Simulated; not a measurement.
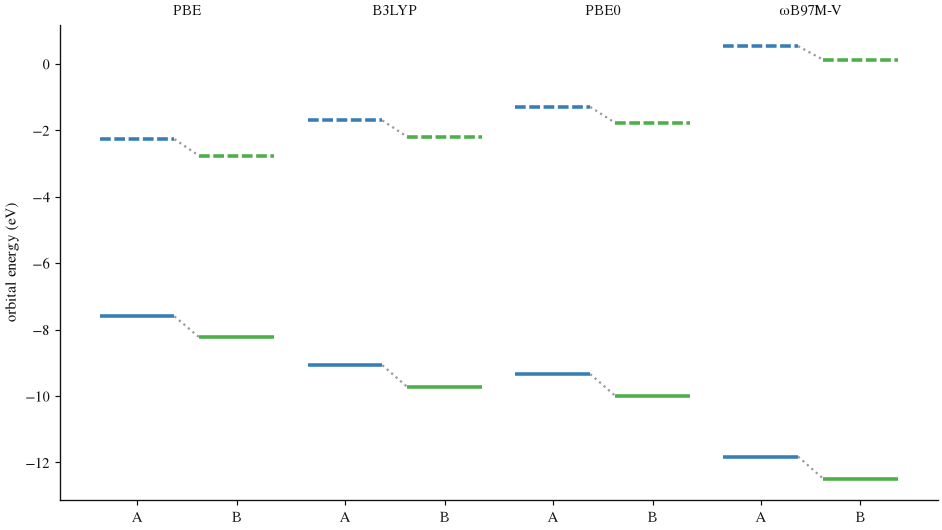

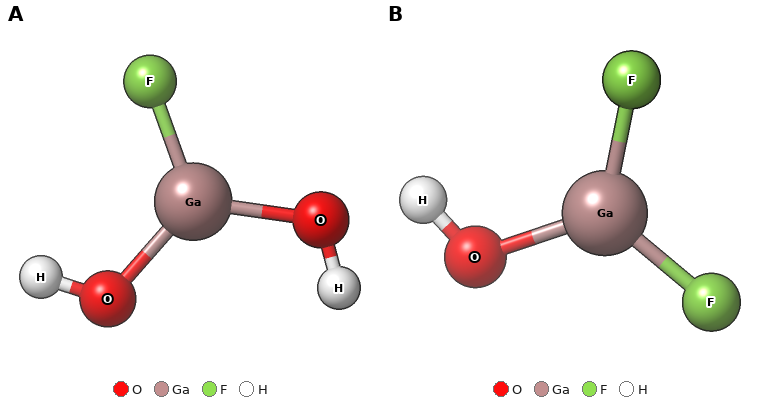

One change: A, GaH₂O₂F (SMILES [OH][Ga]([OH])[F]), becomes B, GaHOF₂ (SMILES [OH][Ga]([F])[F]). OH on Ga is replaced by F. HOMO (solid) and LUMO (dashed) computed in def2-TZVPP at PBE0-D4/def2-TZVP geometries, both minima by their frequencies, gas phase. Empty levels above zero depend strongly on the basis.

Q: What does the change do to HOMO and LUMO?

A: PBE: the HOMO falls by 0.64 eV, the LUMO falls by 0.51 eV, and the separation goes from 5.33 to 5.46 eV. B3LYP: the HOMO falls by 0.66 eV, the LUMO falls by 0.50 eV, and the separation goes from 7.37 to 7.53 eV. PBE0: the HOMO falls by 0.65 eV, the LUMO falls by 0.48 eV, and the separation goes from 8.04 to 8.21 eV. ωB97M-V: the HOMO falls by 0.66 eV, the LUMO falls by 0.41 eV, and the separation goes from 12.35 to 12.61 eV.

Q: Do the functionals agree on the effect?

A: They agree on the direction for both levels; the HOMO shift lies between −0.66 and −0.64 eV and the LUMO shift between −0.51 and −0.41 eV, while the separations themselves differ by up to 7.1 eV between functionals.
